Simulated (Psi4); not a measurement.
**C3H6O (propionaldehyde) at wB97X-V/cc-pVDZ**

Aim: the vertical singlet–triplet gap of C3H6O (propionaldehyde) at wB97X-V/cc-pVDZ, from 2 runs. The job is set up through a Python script.

The results are computed with Psi4 1.11.

2 further runs of the same task are left out: 2 set aside as unsound or not needed.

**1. Starting point**

C3H6O has 10 atoms, charge 0, and is taken as a singlet. As SMILES, `CCC=O`. The coordinates come from a PBE0-D4/def2-TZVP relaxation. This is one conformer, not always the lowest.

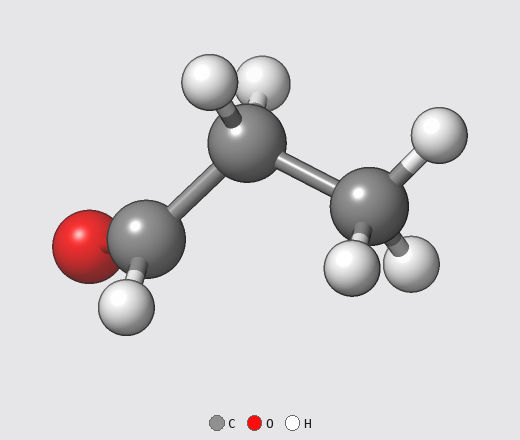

The structure, seen from a chosen angle (carbon grey, oxygen red, hydrogen white).

**2. The energy at wB97X-V/cc-pVDZ**

calc.py reads:

```python
import psi4

psi4.set_memory(2200000000)
psi4.set_num_threads(1)
psi4.set_output_file('run.log', False)

geom = psi4.geometry("""
0 1
C     -1.33735918     1.04182491     1.38804163
C      0.01887836    -1.15522737     0.11207966
C      1.70950294    -0.26108456    -1.97720155
O      1.65702525    -1.01451837    -4.11480305
H     -2.44003327     0.38410573     3.00086619
H      0.00487549     2.45201413     2.07881212
H     -2.62539650     1.98132115     0.07770554
H     -1.30007488    -2.54485638    -0.65184213
H      1.22854875    -2.11518935     1.49726780
H      3.08407083     1.23157231    -1.41090732
units au
symmetry c1
""")

psi4.set_options({
    'reference': 'rks',
    'puream': True,
    'e_convergence': 1e-09,
    'd_convergence': 1e-08,
    'scf_type': 'pk',
    'dft_radial_points': 99,
    'dft_spherical_points': 590,
})

E, wfn = psi4.energy('wb97x-v/cc-pVDZ', return_wfn=True)
print('E =', round(E, 9))
```

Command:

```console
$ python calc.py
```

run.log:

```text
[...]
  Running in c1 symmetry.
[...]
  Nuclear repulsion =  117.065189277501304
[...]
  Multiplicity = 1
[...]
  Nalpha       = 16
  Nbeta        = 16
[...]
    Number of basis functions: 86
[...]
   @RKS iter   1:  -192.93140934101882   -5.56958e-01   6.65802e-03 ADIIS/DIIS
[...]
   @RKS iter  13:  -193.09115457393594   -5.88329e-12   4.85193e-09 DIIS
[...]
    Orbital Energies [Eh]
    ---------------------
    Doubly Occupied:
       1A    -19.223176     2A    -10.369357     3A    -10.293028
       4A    -10.290910     5A     -1.180269     6A     -0.927559
       7A     -0.789022     8A     -0.695299     9A     -0.596788
      10A     -0.564434    11A     -0.552843    12A     -0.515911
      13A     -0.489489    14A     -0.470601    15A     -0.454543
      16A     -0.351424
[...]
  @RKS Final Energy:  -193.09115457393594
   => Energetics <=
    Nuclear Repulsion Energy =            117.0651892775013039
    One-Electron Energy =                -492.4121346931159451
    Two-Electron Energy =                 200.7956304199445015
    DFT Exchange-Correlation Energy =     -18.6670810747764584
    Empirical Dispersion Energy =           0.0000000000000000
    VV10 Nonlocal Energy =                  0.1272414965106665
    Total Energy =                       -193.0911545739359383
[...]
 Multipole Moments:
 ------------------------------------------------------------------------------------
     Multipole            Electronic (a.u.)      Nuclear  (a.u.)        Total (a.u.)
 ------------------------------------------------------------------------------------
 L = 1.  Multiply by 2.5417464519 to convert [e a0] to [Debye]
 Dipole X            :          2.3520746           -2.5070237           -0.1549491
 Dipole Y            :         -1.4459911            1.6781504            0.2321593
 Dipole Z            :         -4.6963372            5.7019144            1.0055771
 Magnitude           :                                                    1.0435960
[...]
```

On the terminal:

```text
E = -193.091154574
```

Run time: 8.4 min. Hardware: 1 thread of Intel Xeon Platinum 8259CL at 2.50GHz (Skylake/Cascade Lake), shared host; peak memory 1.1 GiB.

**3. The triplet**

run.py reads:

```python
import psi4

psi4.set_memory('2200 MB')
psi4.set_num_threads(1)
psi4.set_output_file('c3h6o.out', False)

mol = psi4.geometry("""
0 3
C     -0.707700     0.551310     0.734520
C      0.009990    -0.611320     0.059310
C      0.904630    -0.138160    -1.046290
O      0.876860    -0.536860    -2.177460
H     -1.291210     0.203260     1.587990
H      0.002580     1.297550     1.100060
H     -1.389300     1.048470     0.041120
H     -0.687970    -1.346680    -0.344940
H      0.650120    -1.119310     0.792320
H      1.632020     0.651720    -0.746620
symmetry c1
""")

options = {'basis': 'cc-pVDZ', 'reference': 'uks', 'puream': True, 'e_convergence': 1e-09, 'd_convergence': 1e-08, 'scf_type': 'pk', 'dft_radial_points': 99, 'dft_spherical_points': 590, 'maxiter': 100}
psi4.set_options(options)

E = psi4.energy("WB97X-V", molecule=mol)
print(f'WB97X-V energy: {E:.10f} Eh')
```

Command:

```console
$ python run.py
```

c3h6o.out:

```text
[...]
  Running in c1 symmetry.
[...]
  Nuclear repulsion =  117.065189229415580
[...]
  Multiplicity = 3
[...]
  Nalpha       = 17
  Nbeta        = 15
[...]
    Number of basis functions: 86
[...]
   @UKS iter   1:  -192.81152407934513   -4.37073e-01   5.63555e-03 ADIIS/DIIS
[...]
   @UKS iter  16:  -192.95126132289423   -1.98384e-11   8.38109e-09 DIIS
[...]
   @S^2 Observed:                2.005664173E+00
[...]
    Orbital Energies [Eh]
    ---------------------
    Alpha Occupied:
       1A    -19.288267     2A    -10.306220     3A    -10.301642
       4A    -10.280102     5A     -1.236910     6A     -0.924541
       7A     -0.788388     8A     -0.707897     9A     -0.622195
      10A     -0.589938    11A     -0.573197    12A     -0.540265
      13A     -0.502095    14A     -0.481299    15A     -0.459067
      16A     -0.416941    17A     -0.210762
    Alpha Virtual:
      18A      0.154933    19A      0.178538    20A      0.197632
      21A      0.217242    22A      0.231451    23A      0.237608
      24A      0.301603    25A      0.347089    26A      0.371872
[...]
  @UKS Final Energy:  -192.95126132289423
   => Energetics <=
    Nuclear Repulsion Energy =            117.0651892294155800
    One-Electron Energy =                -492.2031555122518398
    Two-Electron Energy =                 200.7309244830280477
    DFT Exchange-Correlation Energy =     -18.6711992666495945
    Empirical Dispersion Energy =           0.0000000000000000
    VV10 Nonlocal Energy =                  0.1269797435635600
    Total Energy =                       -192.9512613228942257
[...]
 Multipole Moments:
 ------------------------------------------------------------------------------------
     Multipole            Electronic (a.u.)      Nuclear  (a.u.)        Total (a.u.)
 ------------------------------------------------------------------------------------
 L = 1.  Multiply by 2.5417464519 to convert [e a0] to [Debye]
 Dipole X            :          2.4295737           -2.5070238           -0.0774500
 Dipole Y            :         -1.5365108            1.6781504            0.1416396
 Dipole Z            :         -5.1175930            5.7019144            0.5843214
 Magnitude           :                                                    0.6062110
[...]
```

On the terminal:

```text
WB97X-V energy: -192.9512613229 Eh
```

Run time: 10 min. Hardware: 1 thread of Intel Xeon Platinum 8259CL at 2.50GHz (Skylake/Cascade Lake), shared host; peak memory 1.1 GiB.

**4. What came out**

Level: wB97X-V/cc-pVDZ.

| quantity | value |
| --- | --- |
| singlet: total energy | -193.09115 Eh |
| singlet: dipole moment | 2.65 D |
| singlet: HOMO energy | -9.56 eV |
| singlet: LUMO energy | 2.10 eV |
| singlet: HOMO–LUMO gap | 11.67 eV |
| triplet: total energy | -192.95126 Eh |
| triplet: dipole moment | 1.54 D |
| triplet: HOMO energy (highest over α and β) | -5.74 eV |
| triplet: LUMO energy (lowest over α and β) | -1.71 eV |
| triplet: ⟨S²⟩ | 2.006 |
| vertical energy of the triplet above the singlet | 3.807 eV |

What this shows: At this shape the triplet lies 3.81 eV (367 kJ/mol) above the singlet.
